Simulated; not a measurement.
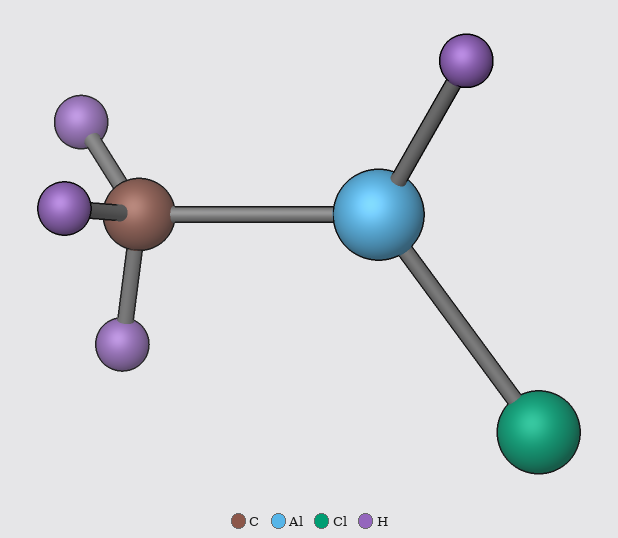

(Drawn from a calculation with the program.)

Rendered structure (ball-and-stick style). Every bond is drawn as one stick, whatever its order.

Geometry: moved along internal coordinates away from the minimum.

Describe the molecule.

The molecule is CH₄AlCl. Its SMILES string is `[CH3][AlH][Cl]`. Coordination, clear cases only: 1 Al trigonal planar.

The PBE-D4/def2-TZVPP run behind this (7 atoms in its input) needed 1.2 s (wall time) on 2 threads (processor not recorded). The program was a development build.
